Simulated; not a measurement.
# Ga2B3: structure types compared

Which of 2 starting structures gives the lowest energy for Ga2B3? Each is relaxed alike.

Computed with an electronic-structure code (DFT PBE, scalar-relativistic, plane waves, PAW, unless a step's input says otherwise).

**1. The system as given**

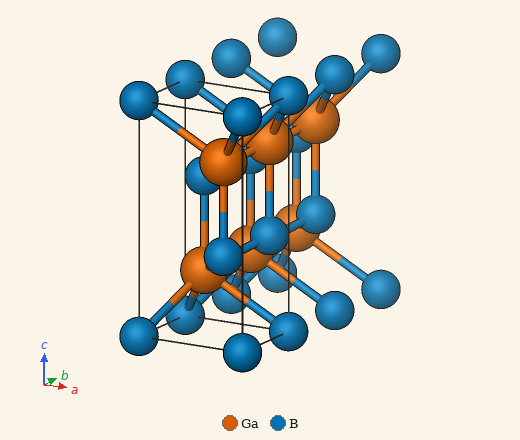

The starting structure, seen slightly off an axis (gallium orange, boron blue). 1×3×1 cells are drawn. Atoms on the faces are drawn again on the opposite ones.

Coordinates:

```
CELL_PARAMETERS angstrom
3.40861 0.00000 0.00000
-1.70431 2.95194 0.00000
0.00000 0.00000 5.30324
ATOMIC_POSITIONS crystal
Ga 0.33333 0.66667 0.24500
Ga 0.66667 0.33333 0.75500
B 0.00000 0.00000 0.00000
B 0.33333 0.66667 0.64500
B 0.66667 0.33333 0.35500
```

This is candidate A: A-type sesquioxide type (P-3m1, No. 164).

**2. A first look at the start (candidate A)**

Input file input.yaml:

```yaml
crystal:
  lattice:
    - [3.4086106531, 0.0, 0.0]
    - [-1.7043053265, 2.9519434171, 0.0]
    - [0.0, 0.0, 5.3032444932]
  atoms:
    - { symbol: Ga, position: [0.3333333333, 0.6666666667, 0.245] }
    - { symbol: Ga, position: [0.6666666667, 0.3333333333, 0.755] }
    - { symbol: B, position: [0.0, 0.0, 0.0] }
    - { symbol: B, position: [0.3333333333, 0.6666666667, 0.645] }
    - { symbol: B, position: [0.6666666667, 0.3333333333, 0.355] }
basis:
  ecutwfc: 420
kpoints:
  mp_grid: { grid: [6, 6, 4] }
hamiltonian:
  xc: pbe
scf:
  occupations: { method: gaussian, width: 0.1 }
  lower_state_search: "off"
output:
  forces: true
  stress: true
  eigenvalues: true
```

The run is started by

```bash
> dft run input.yaml --threads 1 --pin off --max-ram 2560MiB --backend cpu --events-out ev --progress --plain --runs-dir out
```

Log, cut to the lines that bear on the results:

```text
[...]
SCF converged after 7 iterations
Free energy (F): -8027.087674 eV
[...]
E sigma→0 (E₀):  -8027.082473 eV
Entropy (-TS):   -0.010401 eV (-2.080 meV/atom)
Fermi energy:    10.835162 eV
[...]
--- Forces (eV/Å), atoms counted from 1 ---
  atom   1  Ga    -0.00000000    -0.00000000    -1.57902787
  atom   2  Ga     0.00000000     0.00000000     1.57902787
  atom   3  B      0.00000000     0.00000000     0.00000000
  atom   4  B      0.00000000    -0.00000000    -0.85226929
  atom   5  B      0.00000000     0.00000000     0.85226929
[...]
--- Stress (GPa, compression-positive) ---
       16.254906      -0.000000       0.000000
       -0.000000      16.254906       0.000000
        0.000000       0.000000      16.165141
  P = ⅓ Tr σ = 16.2250 GPa (162.250 kbar)
--- Band table (eV; the first three rows and the last of 24) ---
  k-point 0: bands = ["-3.9979", "-3.8912", "-3.8780", "-3.8780", "-3.8657", "-3.8657", "-3.7281", "-3.7281", "-3.6611", "-3.6611", "-2.8254", "1.9865", "2.3809", "10.4201", "10.4201", "12.0359", "12.0359", "13.2189", "13.3114", "13.5947", "13.5947", "14.2845", "17.9325"]
[...]
```

It took 0.98 s on 1 thread of Intel Xeon 6975P-C (Granite Rapids), shared host; peak memory 0.36 GiB.

The probe gives pressure 16.2 GPa, largest force 1.58 eV/Å, gap on this mesh none (metal). Stress or forces are large, so a loose relaxation on a coarse mesh comes first.

**3. Coarse relaxation (candidate A)**

input.yaml, as its differences from that of step 2:

```diff
@@ -24 +24,6 @@
   eigenvalues: true
+relax:
+  adjacent_minimum: "off"
+  f_tol: 0.04
+  max_steps: 70
+  cell: { stress_tol: 0.4 }
```

The run is started by

```bash
> dft run input.yaml --threads 1 --pin off --max-ram 2560MiB --backend cpu --events-out ev --progress --plain --runs-dir out
```

Log:

```text
Warning: RAYON_NUM_THREADS=1 ignored (pool sized by the plan → 1); use --threads N
Engine: dft, x86_64-unknown-linux-gnu
Pseudopotentials: kind: paw
Pseudopotential: Ga, paw, valence charge 13, recommended cutoff 420 eV (normal), Ga.paw
Pseudopotential: B, paw, valence charge 3, recommended cutoff 420 eV (normal), B.paw
Functional definition: PBE
  parameter kappa = 0.804
  parameter beta = 0.06672455060314922
  exchange = pbe_x(kappa = kappa, mu = beta*pi^2/3)
  correlation = pbe_c(beta = beta)
Crystal: 5 atoms, lattice volume = 53.361 Å³
Basis set: ecut = 420 eV, 1085 PW (Γ), exchange–correlation on 48×48×72 points (8 copies of the dense FFT grid, shifted against one another)
Bands: 23, of which v1, the nominal top of the filled ones, is band 18 counted from 1 (17 counted from 0)
Symmetry: 12 space group operations
Space group: P-3m1 (ITA 164), of the structure as read, at distance tolerance 3.8e-5 Å
k-points: 24 of 144
Non-local potential: Ga, projectors of the file, l = 0: 2, l = 1: 2, l = 2: 3, l = 3: 1
Non-local potential: B, projectors of the file, l = 0: 2, l = 1: 2, l = 2: 1
PAW form: soft (Blöchl's): semilocal exchange-correlation on the pseudo side does not see the compensation charge
PAW one-centre angular grid: Ga, 590 points (default); XC on 64 Gauss nodes
PAW one-centre angular grid: B, 110 points (default); XC on 64 Gauss nodes
Initial density: superposition of atomic densities (neutral atoms: chi_scale 0, normalization atom), corrected by the library's trained network
Initial wavefunctions: pseudopotential atomic-orbital guess
Functional: x = pbe(κ = 0.804, μ = 0.2195149727645171), c = pbe(β = 0.06672455060314922)
SCF iter   1: F=—  HF=-8027.091608 eV  |F-HF|=—  |Δ(HF+E_count)|=         —  Δρ=3.87e-3  dr2=1.39e-2  ethr=1.77e-3  ⟨swp⟩=5.6  Hψ=2414  notcnv=0
preconditioner: auto → Kerker (q_TF=auto, 2.543 Å⁻¹)  [metal: Δε(μ)=0.097 eV  Ē_g=13.957 eV  σ=0.100 eV  W_gap=0.48  n_scr=22 (ndim 8)  ℏωp=30.1 eV  f_vac=0.000  D(μ)=2.15/eV (n_scr^D=22)]
SCF iter   2: F=—  HF=-8027.088246 eV  |F-HF|=—  |Δ(HF+E_count)|=   3.36e-3  Δρ=2.33e-3  dr2=3.87e-3  ethr=3.96e-5  ⟨swp⟩=1.3  Hψ=782  notcnv=0
SCF iter   3: F=—  HF=-8027.087876 eV  |F-HF|=—  |Δ(HF+E_count)|=   3.70e-4  Δρ=8.34e-4  dr2=3.07e-4  ethr=1.11e-5  ⟨swp⟩=2.0  Hψ=929  notcnv=0
SCF iter   4: F=—  HF=-8027.087676 eV  |F-HF|=—  |Δ(HF+E_count)|=   2.00e-4  Δρ=2.52e-4  dr2=6.73e-5  ethr=8.76e-7  ⟨swp⟩=2.0  Hψ=941  notcnv=0
SCF iter   5: F=—  HF=-8027.087674 eV  |F-HF|=—  |Δ(HF+E_count)|=   1.76e-6  Δρ=1.48e-4  dr2=1.44e-5  ethr=1.92e-7  ⟨swp⟩=2.0  Hψ=811  notcnv=0
SCF iter   6: F=—  HF=-8027.087674 eV  |F-HF|=—  |Δ(HF+E_count)|=   1.04e-8  Δρ=2.41e-5  dr2=3.42e-7  ethr=4.12e-8  ⟨swp⟩=2.0  Hψ=669  notcnv=0
SCF iter   7: F=-8027.087674 eV  HF=-8027.087674 eV  |F-HF|=5.28e-8  |Δ(HF+E_count)|=   5.04e-8  Δρ=1.19e-5  dr2=4.67e-8  ethr=2.86e-10  ⟨swp⟩=7.8  Hψ=2606  notcnv=0
SCF 1 converged in 7 iterations: F = -8027.087674 eV  dr2 = 4.67e-8
relax step   1: F+E_penalty+E_count = -8027.08767386 eV  Δ(F+E_penalty+E_count) = +0.000e0 eV  max|allowed force component| = 1.579e0 eV/Å  Δτ_max = 0.0000 Å  P = +16.225 GPa  Ω = 53.361 Å³  (7 SCF iters, dr2 threshold 1.00e-7 eV, accepted)
Crystal: 5 atoms, lattice volume = 56.713 Å³
Basis set: ecut = 420 eV, 1099 PW (Γ), exchange–correlation on 48×48×72 points (8 copies of the dense FFT grid, shifted against one another)
Initial density: handed on by an earlier stage of this run
Initial wavefunctions: those handed on with the density
iter 1 solved again at ethr=2.19e-4 eV; its pass at ethr=3.10e-3 eV (dr2=7.65e-2 eV) is discarded
SCF iter   1: F=—  HF=-8027.611199 eV  |F-HF|=—  |Δ(HF+E_count)|=         —  Δρ=9.38e-3  dr2=7.66e-2  ethr=2.19e-4  ⟨swp⟩=1.0  Hψ=3069  notcnv=0
preconditioner: auto → Kerker (q_TF=auto, 2.517 Å⁻¹)  [metal: Δε(μ)=0.077 eV  Ē_g=13.805 eV  σ=0.100 eV  W_gap=0.40  n_scr=22 (ndim 8)  ℏωp=29.2 eV  f_vac=0.001  D(μ)=1.88/eV (n_scr^D=22)]
SCF iter   2: F=—  HF=-8027.599021 eV  |F-HF|=—  |Δ(HF+E_count)|=   1.22e-2  Δρ=4.82e-3  dr2=1.70e-2  ethr=2.19e-4  ⟨swp⟩=1.1  Hψ=554  notcnv=0
SCF iter   3: F=—  HF=-8027.596487 eV  |F-HF|=—  |Δ(HF+E_count)|=   2.53e-3  Δρ=2.24e-3  dr2=2.30e-3  ethr=4.84e-5  ⟨swp⟩=2.0  Hψ=867  notcnv=0
SCF iter   4: F=—  HF=-8027.595233 eV  |F-HF|=—  |Δ(HF+E_count)|=   1.25e-3  Δρ=8.34e-4  dr2=4.10e-4  ethr=6.58e-6  ⟨swp⟩=2.0  Hψ=966  notcnv=0
SCF iter   5: F=—  HF=-8027.595323 eV  |F-HF|=—  |Δ(HF+E_count)|=   8.99e-5  Δρ=3.01e-4  dr2=5.67e-5  ethr=1.17e-6  ⟨swp⟩=2.2  Hψ=954  notcnv=0
SCF iter   6: F=—  HF=-8027.595339 eV  |F-HF|=—  |Δ(HF+E_count)|=   1.58e-5  Δρ=7.14e-5  dr2=4.46e-6  ethr=1.62e-7  ⟨swp⟩=2.5  Hψ=890  notcnv=0
SCF iter   7: F=—  HF=-8027.595342 eV  |F-HF|=—  |Δ(HF+E_count)|=   3.18e-6  Δρ=2.29e-5  dr2=6.49e-7  ethr=1.27e-8  ⟨swp⟩=2.0  Hψ=951  notcnv=0
SCF iter   8: F=-8027.595342 eV  HF=-8027.595342 eV  |F-HF|=1.40e-8  |Δ(HF+E_count)|=   2.27e-7  Δρ=7.72e-6  dr2=5.92e-8  ethr=1.43e-9  ⟨swp⟩=5.1  Hψ=2404  notcnv=0
SCF 2 converged in 8 iterations: F = -8027.595342 eV  dr2 = 5.92e-8
relax step   2: F+E_penalty+E_count = -8027.59534212 eV  Δ(F+E_penalty+E_count) = -5.077e-1 eV  max|allowed force component| = 1.557e0 eV/Å  Δτ_max = 0.0752 Å  P = +5.041 GPa  Ω = 56.713 Å³  energy of the carried Pulay correction = -3.348e-3 eV  (8 SCF iters, dr2 threshold 5.00e-7 eV, accepted)
Crystal: 5 atoms, lattice volume = 59.708 Å³
Basis set: ecut = 420 eV, 1135 PW (Γ), exchange–correlation on 48×48×72 points (8 copies of the dense FFT grid, shifted against one another)
iter 1 solved again at ethr=5.04e-4 eV; its pass at ethr=3.10e-3 eV (dr2=1.76e-1 eV) is discarded
SCF iter   1: F=—  HF=-8028.271309 eV  |F-HF|=—  |Δ(HF+E_count)|=         —  Δρ=1.26e-2  dr2=1.76e-1  ethr=5.04e-4  ⟨swp⟩=1.0  Hψ=3544  notcnv=0
preconditioner: auto → Kerker (q_TF=auto, 2.496 Å⁻¹)  [metal: Δε(μ)=0.020 eV  Ē_g=13.698 eV  σ=0.100 eV  W_gap=0.12  n_scr=22 (ndim 8)  ℏωp=28.4 eV  f_vac=0.000  D(μ)=1.99/eV (n_scr^D=22)]
SCF iter   2: F=—  HF=-8028.248160 eV  |F-HF|=—  |Δ(HF+E_count)|=   2.31e-2  Δρ=6.19e-3  dr2=2.92e-2  ethr=5.02e-4  ⟨swp⟩=2.0  Hψ=622  notcnv=0
SCF iter   3: F=—  HF=-8028.244109 eV  |F-HF|=—  |Δ(HF+E_count)|=   4.05e-3  Δρ=1.99e-3  dr2=2.27e-3  ethr=8.34e-5  ⟨swp⟩=2.6  Hψ=859  notcnv=0
SCF iter   4: F=—  HF=-8028.244129 eV  |F-HF|=—  |Δ(HF+E_count)|=   2.00e-5  Δρ=1.02e-3  dr2=4.55e-4  ethr=6.49e-6  ⟨swp⟩=2.0  Hψ=954  notcnv=0
SCF iter   5: F=—  HF=-8028.243787 eV  |F-HF|=—  |Δ(HF+E_count)|=   3.43e-4  Δρ=2.77e-4  dr2=4.40e-5  ethr=1.30e-6  ⟨swp⟩=2.2  Hψ=978  notcnv=0
SCF iter   6: F=—  HF=-8028.243848 eV  |F-HF|=—  |Δ(HF+E_count)|=   6.17e-5  Δρ=8.13e-5  dr2=5.73e-6  ethr=1.26e-7  ⟨swp⟩=2.0  Hψ=954  notcnv=0
SCF iter   7: F=-8028.243850 eV  HF=-8028.243850 eV  |F-HF|=1.67e-7  |Δ(HF+E_count)|=   1.90e-6  Δρ=2.36e-5  dr2=4.16e-7  ethr=1.43e-9  ⟨swp⟩=4.8  Hψ=2870  notcnv=0
SCF 3 converged in 7 iterations: F = -8028.243850 eV  dr2 = 4.16e-7
relax step   3: F+E_penalty+E_count = -8028.24385050 eV  Δ(F+E_penalty+E_count) = -6.485e-1 eV  max|allowed force component| = 2.014e0 eV/Å  Δτ_max = 0.1199 Å  P = -5.539 GPa  Ω = 59.708 Å³  energy of the carried Pulay correction = -6.174e-3 eV  (7 SCF iters, dr2 threshold 5.00e-7 eV, accepted)
[... from here on, the SCF cycles and remarks between the steps are left out ...]
relax step   4: F+E_penalty+E_count = -8029.03940401 eV  Δ(F+E_penalty+E_count) = -7.956e-1 eV  max|allowed force component| = 2.286e0 eV/Å  Δτ_max = 0.1201 Å  P = -9.450 GPa  Ω = 59.217 Å³  energy of the carried Pulay correction = -5.721e-3 eV  (7 SCF iters, dr2 threshold 5.00e-7 eV, accepted)
relax step   5: F+E_penalty+E_count = -8029.87607643 eV  Δ(F+E_penalty+E_count) = -8.367e-1 eV  max|allowed force component| = 2.229e0 eV/Å  Δτ_max = 0.1499 Å  P = -13.945 GPa  Ω = 60.449 Å³  energy of the carried Pulay correction = -6.850e-3 eV  (8 SCF iters, dr2 threshold 5.00e-7 eV, accepted)
relax step   6: F+E_penalty+E_count = -8030.85422382 eV  Δ(F+E_penalty+E_count) = -9.781e-1 eV  max|allowed force component| = 9.949e-1 eV/Å  Δτ_max = 0.1828 Å  P = -11.172 GPa  Ω = 59.713 Å³  energy of the carried Pulay correction = -6.178e-3 eV  (8 SCF iters, dr2 threshold 5.00e-7 eV, accepted)
relax step   7: F+E_penalty+E_count = -8031.09355870 eV  Δ(F+E_penalty+E_count) = -2.393e-1 eV  max|allowed force component| = 5.443e-1 eV/Å  Δτ_max = 0.0901 Å  P = -0.084 GPa  Ω = 55.216 Å³  energy of the carried Pulay correction = -1.878e-3 eV  (9 SCF iters, dr2 threshold 5.00e-7 eV, accepted)
relax step   8: F+E_penalty+E_count = -8031.13519357 eV  Δ(F+E_penalty+E_count) = -4.163e-2 eV  max|allowed force component| = 3.268e-1 eV/Å  Δτ_max = 0.0476 Å  P = +3.972 GPa  Ω = 53.460 Å³  energy of the carried Pulay correction = -1.012e-4 eV  (7 SCF iters, dr2 threshold 5.00e-7 eV, accepted)
relax step   9: F+E_penalty+E_count = -8031.16381064 eV  Δ(F+E_penalty+E_count) = -2.862e-2 eV  max|allowed force component| = 4.092e-2 eV/Å  Δτ_max = 0.0136 Å  P = -0.538 GPa  Ω = 55.018 Å³  energy of the carried Pulay correction = -1.681e-3 eV  (7 SCF iters, dr2 threshold 5.00e-7 eV, accepted)
relax step  10: F+E_penalty+E_count = -8031.16456077 eV  Δ(F+E_penalty+E_count) = -7.501e-4 eV  max|allowed force component| = 1.919e-2 eV/Å  Δτ_max = 0.0041 Å  P = +0.044 GPa  Ω = 54.858 Å³  energy of the carried Pulay correction = -1.521e-3 eV  (6 SCF iters, dr2 threshold 5.00e-7 eV, accepted)
relax step  11: F+E_penalty+E_count = -8031.22556892 eV  Δ(F+E_penalty+E_count) = -6.101e-2 eV  max|allowed force component| = 9.395e-3 eV/Å  Δτ_max = 0.0000 Å  P = +1.289 GPa  Ω = 54.858 Å³  stress off target by 3.43e0 GPa  SCF on the basis re-selected at this cell (its energy is not comparable with the rows above)  (7 SCF iters)
relax step  12: F+E_penalty+E_count = -8031.22893980 eV  Δ(F+E_penalty+E_count) = -3.371e-3 eV  max|allowed force component| = 6.396e-2 eV/Å  Δτ_max = 0.0108 Å  P = -0.499 GPa  Ω = 55.656 Å³  energy of the carried Pulay correction = -9.792e-4 eV  (6 SCF iters, dr2 threshold 5.00e-7 eV, accepted)
relax step  13: F+E_penalty+E_count = -8031.23078291 eV  Δ(F+E_penalty+E_count) = -1.843e-3 eV  max|allowed force component| = 8.877e-3 eV/Å  Δτ_max = 0.0051 Å  P = -0.001 GPa  Ω = 55.400 Å³  energy of the carried Pulay correction = -6.565e-4 eV  (5 SCF iters, dr2 threshold 5.00e-7 eV, accepted)
iter 1 solved again at ethr=3.48e-7 eV; its pass at ethr=3.10e-3 eV (dr2=1.22e-4 eV) is discarded
SCF iter   1: F=—  HF=-8031.231192 eV  |F-HF|=—  |Δ(HF+E_count)|=         —  Δρ=2.77e-4  dr2=1.25e-6  ethr=3.48e-7  ⟨swp⟩=2.2  Hψ=3571  notcnv=0
preconditioner: auto → Kerker (q_TF=auto, 2.527 Å⁻¹)  [metal: Δε(μ)=0.082 eV  Ē_g=15.097 eV  σ=0.100 eV  W_gap=0.44  n_scr=22 (ndim 8)  ℏωp=29.5 eV  f_vac=0.000  D(μ)=1.33/eV (n_scr^D=4)]
SCF iter   2: F=—  HF=-8031.231368 eV  |F-HF|=—  |Δ(HF+E_count)|=   1.76e-4  Δρ=1.41e-4  dr2=4.88e-7  ethr=3.56e-9  ⟨swp⟩=1.7  Hψ=719  notcnv=0
SCF iter   3: F=—  HF=-8031.231427 eV  |F-HF|=—  |Δ(HF+E_count)|=   5.89e-5  Δρ=9.31e-6  dr2=5.05e-8  ethr=1.39e-9  ⟨swp⟩=2.9  Hψ=1104  notcnv=0
SCF iter   4: F=—  HF=-8031.231427 eV  |F-HF|=—  |Δ(HF+E_count)|=   9.56e-8  Δρ=7.64e-6  dr2=2.73e-8  ethr=1.44e-10  ⟨swp⟩=2.0  Hψ=792  notcnv=0
SCF iter   5: F=-8031.231427 eV  HF=-8031.231427 eV  |F-HF|=8.53e-10  |Δ(HF+E_count)|=   1.34e-7  Δρ=1.05e-6  dr2=1.79e-9  ethr=9.14e-12  ⟨swp⟩=2.8  Hψ=2124  notcnv=0
SCF 14 converged in 5 iterations: F = -8031.231427 eV  dr2 = 1.79e-9
relax step  14: F+E_penalty+E_count = -8031.23142694 eV  Δ(F+E_penalty+E_count) = -6.440e-4 eV  max|allowed force component| = 8.900e-3 eV/Å  Δτ_max = 0.0000 Å  P = -0.008 GPa  Ω = 55.400 Å³  stress off target by 1.09e-1 GPa  SCF on the basis re-selected at this cell (its energy is not comparable with the rows above)  (5 SCF iters)
basis re-selected at this cell: Δ(F+E_penalty+E_count) = -6.440e-4 eV, ΔP = -0.007 GPa vs the last step (what re-selecting the basis moved, of the pressure what is left beyond the Pulay correction that the steps carried, after the strain that the cell walked since its last selection, with what the two solves' SCF thresholds leave and, on support functions, any second-order correction that the steps lacked; it is no measure of the basis error at this ecutwfc). This SCF's stress stands 1.09e-1 GPa from its target on what of the cell is left free (relax.cell.stress_tol is 4.00e-1 GPa) and its largest allowed force component is 8.90e-3 eV/Å (relax.f_tol is 4.00e-2 eV/Å): within both
SCF converged after 5 iterations
Free energy (F): -8031.231427 eV
Harris-Foulkes:  -8031.231427 eV  (|F-HF|=8.53e-10)
Internal energy: -8031.224791 eV  (E = F + TS)
E sigma→0 (E₀):  -8031.228109 eV
Entropy (-TS):   -0.006636 eV (-1.327 meV/atom)
Fermi energy:    10.411403 eV
--- Per-component energies (eV) ---
  E_band       = -16.652918
  E_kinetic    = 371.505241
  E_local      = -3859.482312  (includes V_loc(G=0)·N_el)
  E_nonlocal   = 885.273721
  E_hartree    = 1822.306726
  E_xc         = -233.174047
  E_vxc        = -228.739218  (∫ρ·V_xc dr)
  E_paw        = -4213.064281  (= ΣΔE_a)
  E_vpaw       = -829.822759  (= ΣTr[D̂ρ^β])
  E_aug_tail   = -0.000221  (compensation charges beyond the density's cutoff)
  E_ewald      = -2804.589620
  E_smearing   = -0.006636  (= −TS)
  E_closure    = -0.000000  (closes the sum)
  Σ components = -8031.231427   (vs F -8031.231427, Δ=0.00e0)
--- Forces (eV/Å), atoms counted from 1 ---
  atom   1  Ga     0.00000000    -0.00000000     0.00814672
  atom   2  Ga    -0.00000000     0.00000000    -0.00814672
  atom   3  B      0.00000000     0.00000000     0.00000000
  atom   4  B      0.00000000    -0.00000000    -0.00890019
  atom   5  B     -0.00000000     0.00000000     0.00890019
  max |Σ_I F_I| component: 1.53e-16 eV/Å
--- Stress (GPa, compression-positive) ---
        0.043052      -0.000000       0.000000
        0.000000       0.043052       0.000000
        0.000000       0.000000      -0.109480
  P = ⅓ Tr σ = -0.0078 GPa (-0.078 kbar)
--- Band table (eV; the first three rows and the last of 24) ---
  k-point 0: bands = ["-4.7763", "-4.7560", "-4.7118", "-4.7118", "-4.6565", "-4.6565", "-4.6024", "-4.6024", "-4.5289", "-4.5289", "-2.9283", "-0.2733", "0.9224", "8.2528", "10.7837", "10.7837", "11.7792", "12.7170", "12.7170", "17.5420", "17.5420", "17.7791", "17.7890"]
  k-point 1: bands = ["-4.7908", "-4.7326", "-4.7130", "-4.7130", "-4.6567", "-4.6567", "-4.5997", "-4.5997", "-4.5303", "-4.5303", "-2.7482", "-1.1882", "2.2301", "6.6672", "10.7803", "10.7803", "12.7523", "12.7523", "13.5553", "17.3349", "17.3349", "17.7770", "17.7906"]
  k-point 2: bands = ["-4.7976", "-4.7172", "-4.7141", "-4.7141", "-4.6569", "-4.6569", "-4.5969", "-4.5969", "-4.5318", "-4.5318", "-2.3242", "-1.9914", "4.1905", "4.4632", "10.7770", "10.7770", "12.7888", "12.7888", "15.8308", "17.1416", "17.1416", "17.1662", "17.7756"]
  k-point 23: bands = ["-4.8420", "-4.7455", "-4.7455", "-4.6471", "-4.6319", "-4.6319", "-4.6107", "-4.5766", "-4.5576", "-4.5576", "2.9741", "2.9741", "3.9320", "4.4015", "4.4015", "5.2394", "8.9313", "9.6841", "9.6841", "11.7144", "11.7144", "14.7534", "20.6183"]
--- Relaxed structure (12 steps of the walk, 12 accepted, 2 SCFs on fresh bases) ---
  F+E_penalty+E_count = -8031.23142694 eV   max|allowed force component| = 8.900e-3 eV/Å   (the final SCF, on the basis selected at the relaxed cell)
  cell:  # Å, volume = 55.4001 Å³
    - [3.123146431793004, -2.644995046887367e-11, 1.6274674107551186e-33]
    - [-1.561573215873596, 2.7047241496846905, 9.232722991837788e-35]
    - [2.532074930965139e-33, 1.6277624556204467e-33, 6.558365450984998]
  atoms:
    - { symbol: Ga, position: [0.3333333333333333, 0.6666666666666666, 0.1929961922796049] }
    - { symbol: Ga, position: [0.6666666666666666, 0.3333333333333333, 0.807003807720395] }
    - { symbol: B, position: [1.0960644869509495e-34, 1.9572833950296855e-35, -2.616848577433876e-18] }
    - { symbol: B, position: [0.3333333333333333, 0.6666666666666666, 0.5124133083918515] }
    - { symbol: B, position: [0.6666666666666666, 0.3333333333333333, 0.4875866916081487] }
```

Wall time 16 s (1 thread of Intel Xeon 6975P-C (Granite Rapids), shared host); peak memory 0.38 GiB.

Step by step:

| step | E - E(step 1) (eV/cell) | largest force component (eV/Å) | pressure (GPa) | volume (Å³) |
| --- | --- | --- | --- | --- |
| 1 | 0.0000 | 1.5790 | 16.22 | 53.36 |
| 2 | -0.5077 | 1.5568 | 5.04 | 56.71 |
| 3 | -1.1562 | 2.0140 | -5.54 | 59.71 |
| 4 | -1.9517 | 2.2859 | -9.45 | 59.22 |
| 5 | -2.7884 | 2.2294 | -13.94 | 60.45 |
| 6 | -3.7665 | 0.9949 | -11.17 | 59.71 |
| 7 | -4.0059 | 0.5443 | -0.08 | 55.22 |
| 8 | -4.0475 | 0.3268 | 3.97 | 53.46 |
| 9 | -4.0761 | 0.0409 | -0.54 | 55.02 |
| 10 | -4.0769 | 0.0192 | 0.04 | 54.86 |
| 11 | -4.1379 | 0.0094 | 1.29 | 54.86 |
| 12 | -4.1413 | 0.0640 | -0.50 | 55.66 |
| 13 | -4.1431 | 0.0089 | 0.00 | 55.40 |
| 14 | -4.1438 | 0.0089 | -0.01 | 55.40 |

Step 1 is the start. Steps 11, 14 each repeat the geometry before them on a plane-wave basis chosen anew, so the energy can jump there without any move.

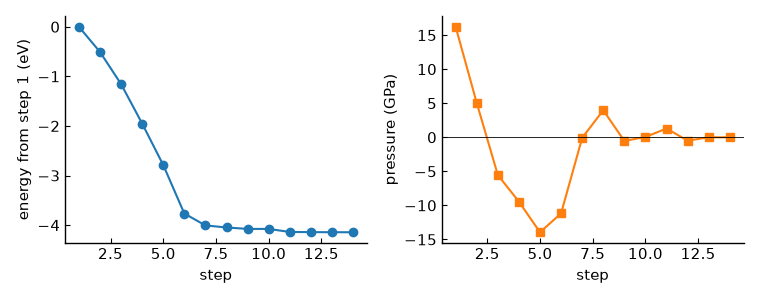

Energy and pressure along the relaxation.

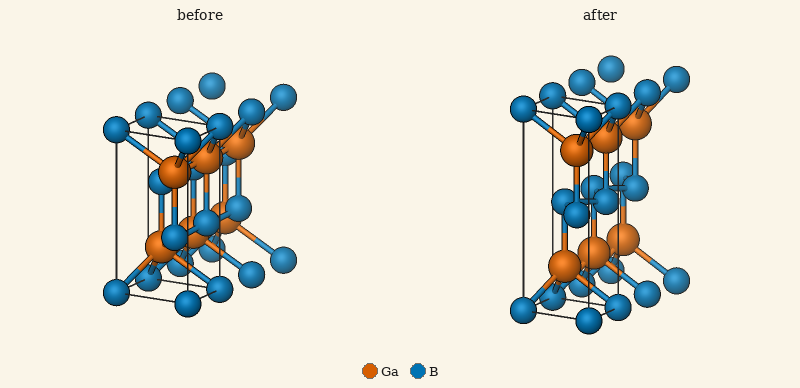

The structure before (left) and after (right) the relaxation, drawn at the same scale.

|  | before | after | change |
| --- | --- | --- | --- |
| a (Å) | 3.409 | 3.123 | -8.4 % |
| b (Å) | 3.409 | 3.123 | -8.4 % |
| c (Å) | 5.303 | 6.558 | +23.7 % |
| volume (Å³/atom) | 10.67 | 11.08 | +3.8 % |
| shortest distance (Å) | 2.053 | 1.810 | -11.8 % |
| space group (0.01 Å) | P-3m1 | P-3m1 | same |

The run keeps the 12 symmetry operations of the start, so it could not have lowered the symmetry.

(Continued in part 2 of 4.)
